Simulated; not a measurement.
# C₃H₉AuF₃P (AuMe3(PF3)): what the fields show

The calculation's input:

```
crystal:
  periodic: [false, false, false]
  atoms:
    - {symbol: Au, position_ang: [-0.056728, 0.092934, 0.002001]}
    - {symbol: C, position_ang: [2.102965, 0.118377, 0.079440]}
    - {symbol: H, position_ang: [2.506700, -0.011270, -0.946198]}
    - {symbol: H, position_ang: [2.533456, -0.671469, 0.728270]}
    - {symbol: H, position_ang: [2.434304, 1.100850, 0.466862]}
    - {symbol: C, position_ang: [-0.024659, 2.162039, -0.125237]}
    - {symbol: H, position_ang: [-1.013467, 2.550833, -0.427579]}
    - {symbol: H, position_ang: [0.756162, 2.458062, -0.850815]}
    - {symbol: H, position_ang: [0.244130, 2.540571, 0.880642]}
    - {symbol: C, position_ang: [-2.193949, 0.183788, -0.093959]}
    - {symbol: H, position_ang: [-2.488058, 0.588323, -1.083629]}
    - {symbol: H, position_ang: [-2.557841, 0.875976, 0.691307]}
    - {symbol: H, position_ang: [-2.680990, -0.800869, 0.045743]}
    - {symbol: P, position_ang: [0.049590, -2.227419, 0.133172]}
    - {symbol: F, position_ang: [-1.262072, -3.146476, 0.196817]}
    - {symbol: F, position_ang: [0.844038, -2.854150, 1.373898]}
    - {symbol: F, position_ang: [0.806428, -2.960089, -1.070745]}
basis:
  gaussian: {orbitals: def2-TZVP, initial_orbitals: start.molden}
hamiltonian: {xc: pbe0, dispersion: d4}
scf: {omitted_lower_state_checks: [starts]}
output: {forces: true, orbitals: {seedname: orbitals}}
```

Run with:

```sh
dft run in.yaml --threads 4 --pin off --events-out ev --progress --plain --max-ram 4787MiB
```

Geometry: PBE-D4/def2-SVP; core potentials replace the inner electrons of Au; not at a stationary point (largest force 1.9 eV/Å).

Computed with RKS PBE0-D4/def2-TZVP.

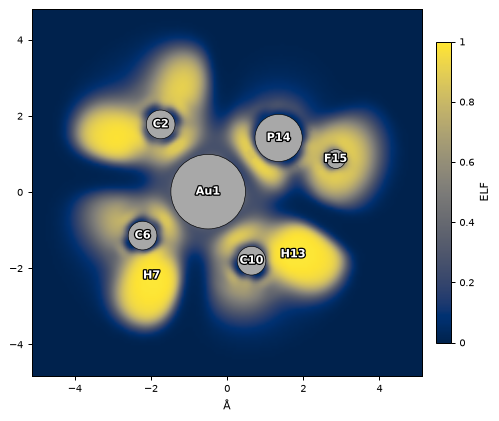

Figure 1. ELF on the plane of atoms C2, Au1 and C6. Grey discs cover the atomic cores.

Question: Describe what can be read from this map.

Answer:
- Atoms in the plane: Au, C, H, P and F.
- P–F (1.60 Å): the ELF peaks at about 0.80 between the atoms (a polar covalent bond).
- C–Au (2.07 Å): the ELF peaks at about 0.85 in the valence shell of C, 0.7 Å from its nucleus, and is about 0.45 at the midpoint.
- P–Au (2.33 Å): the ELF peaks at about 0.85 in the valence shell of P, 0.8 Å from its nucleus, and is about 0.40 at the midpoint.
- C–H (1.10 Å): the ELF climbs to about 1 towards the hydrogen, as it does in any bond to H (an ordinary covalent bond to hydrogen).
- C–Au (2.14 Å): the ELF peaks at about 0.90 in the valence shell of C, 0.7 Å from its nucleus, and is about 0.40 at the midpoint.
- The ELF also peaks beside F15, away from the bonds: lone-pair regions.

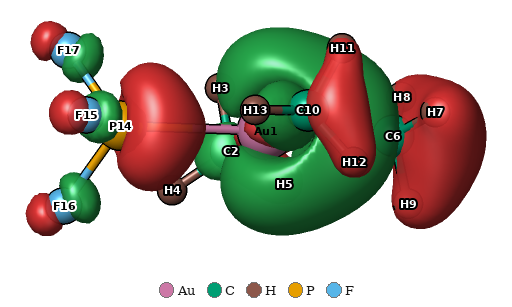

Figure 2. The HOMO−1 at ±0.1 Å⁻³ᐟ² (green and red are the two phases), seen from one side.

Question: What is the character of this orbital?

Answer: By Hirshfeld shares it lies mainly on Au1 (about 35 %), C6 (about 30 %) and P14 (about 10 %). Its energy is −8.28 eV.

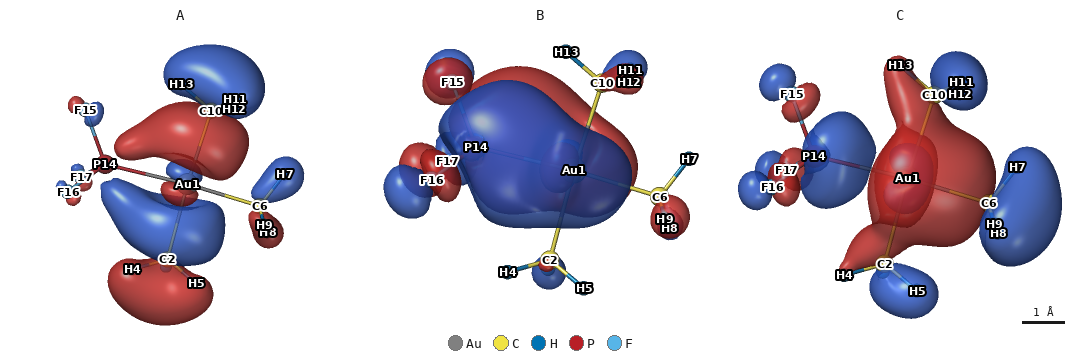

Figure 3. Three frontier orbitals at ±0.06 Å⁻³ᐟ² (red and blue are the two phases), in no order.

Question: Which picture is the HOMO−1, the HOMO and the LUMO?

Answer: C is the HOMO−1 (−8.28 eV). Its weight (Hirshfeld) is mainly on Au1 (about 35 %), C6 (about 30 %) and P14 (about 10 %). A is the HOMO (−6.84 eV). It lies mainly on C2 (about 30 %), C10 (about 30 %) and Au1 (about 20 %). B is the LUMO (−1.48 eV). It lies mainly on P14 (about 45 %), Au1 (about 25 %), F16 (about 5 %) and F17 (about 5 %).

Question: What is the HOMO–LUMO gap?

Answer: 5.36 eV between the orbital energies.

Timing: the PBE0-D4/def2-TZVP single point behind this (17 atoms in its input) took 24 s of wall time on 4 threads of Arm Neoverse N1. The host was shared, so the time is rough. The program was a development build.
